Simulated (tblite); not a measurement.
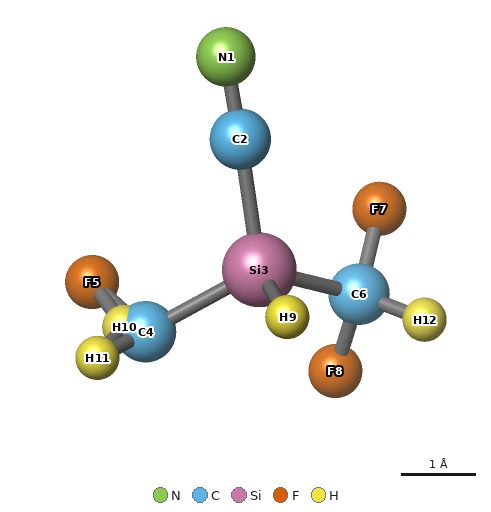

C₃H₄F₃NSi, before the relaxation. Style: ball-and-stick. Shown at a tilt.

These are results of GFN2-xTB geometry optimisation, gas phase (tblite 0.8.0), not measurements.

```xyz
12

N     0.4085    2.9404    0.7476
C     0.2342    1.9149    0.2716
Si    0.0096    0.2852   -0.4701
C     1.3584   -0.8505    0.0268
F     1.6869   -0.7958    1.4438
C    -1.6464   -0.4028   -0.0004
F    -2.1686    0.3651    1.0099
F    -1.5565   -1.7345    0.3177
H     0.0728    0.3141   -1.9383
H     1.6322   -0.8205    0.1403
H     2.2636   -0.8597   -0.6583
H    -2.2935   -0.3566   -0.9166
```

### Where does the relaxation end?

H11 moves most after the best rigid fit: 2.31 Å. Largest moves by element: H 2.31 Å, F 2.10 Å, N 0.54 Å, C 0.39 Å, Si 0.16 Å. Near-neighbour distances that change, for instance: C4–H10 0.298 → 1.095 Å, H10–H11 1.019 → 1.775 Å, F5–H10 1.305 → 1.989 Å, Si3–C6 1.854 → 1.949 Å. Among the angles between lasting bonds that change: F5–C4–H10 54.4° → 106.6°, H10–C4–H11 59.9° → 108.3°, Si3–C4–H10 135.9° → 112.1°. Among other motions, groups turn about Si3–C6 by about 120°. After 204 geometry steps the energy has fallen by 11247.8 kJ/mol.

History of the run:

| step | E − E(0), kJ/mol |
| --- | --- |
| 0 | 0.00 |
| 1 | -9955.19 |
| 2 | -10146.68 |
| 3 | -10487.06 |
| 4 | -10584.37 |
| 5 | -10622.17 |
| 6 | -10653.96 |
| 7 | -10713.75 |
| 8 | -10758.21 |
| 9 | -10846.94 |
| 10 | -10925.08 |
| 20 | -11223.19 |
| 30 | -11226.56 |
| 41 | -11228.49 |
| 51 | -11230.49 |
| 61 | -11232.04 |
| 71 | -11234.22 |
| 81 | -11236.32 |
| 92 | -11238.00 |
| 102 | -11238.36 |
| 112 | -11238.54 |
| 122 | -11238.70 |
| 133 | -11238.84 |
| 143 | -11239.03 |
| 153 | -11239.77 |
| 163 | -11241.81 |
| 173 | -11245.48 |
| 184 | -11247.45 |
| 194 | -11247.81 |
| 204 | -11247.82 |

The structure at the end:

```xyz
12

N     0.2145    3.1587    0.2882
C     0.1757    2.0636   -0.0435
Si    0.1234    0.2741   -0.5829
C     1.4497   -0.7174    0.3839
F     2.7094   -0.3311   -0.0179
C    -1.6122   -0.3776    0.0202
F    -1.4767   -1.5849    0.6402
F    -2.4203   -0.5929   -1.0515
H     0.2195    0.1784   -2.0350
H     1.3784   -1.7935    0.1957
H     1.4039   -0.5537    1.4662
H    -2.1642    0.2757    0.7105
```

The end point in the same view:

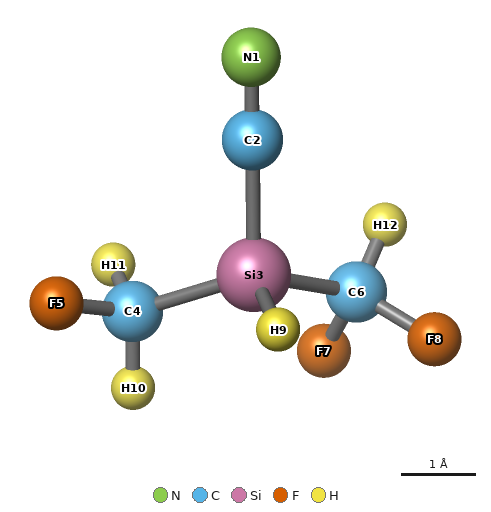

Time and hardware: the GFN2-xTB geometry optimisation behind this (12 atoms in its input) took 4.2 s of wall time on one thread of Intel Xeon at 2.5 GHz, with a peak memory of 0.18 GiB. The host was shared with other jobs.
